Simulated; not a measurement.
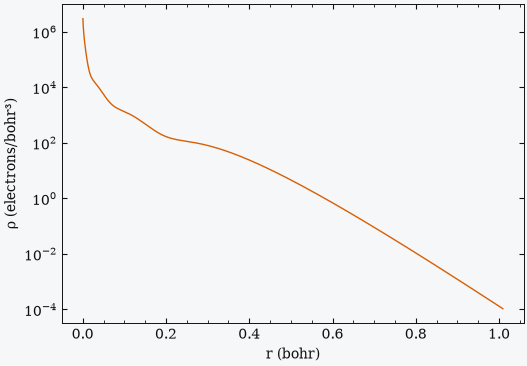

Pu with charge +45.6 in the configuration [Ar] 3d10 4s2 4p5.4 4d10 4f3 (4p: 3 up, 2.4 down, 4f: 3 up, 0 down). Computed with the in-house radial solver: scalar-relativistic Kohn-Sham, r2SCAN, spin-polarised, spherical densities, finite nucleus.

The plot shows the electron density ρ(r) on a logarithmic scale.

What does the plot show?

Answer. The density falls from 3.0×10⁶ electrons/bohr³ at the inner end (r = 0.00053 bohr) to 0.001 at r = 0.909 bohr, a common measure of the size of an atom or ion. The steps in the slope mark the shells; the radial density has its minima at 0.017, 0.073 and 0.21 bohr.

The run behind this took 0.24 s of wall time on one thread (processor not recorded).
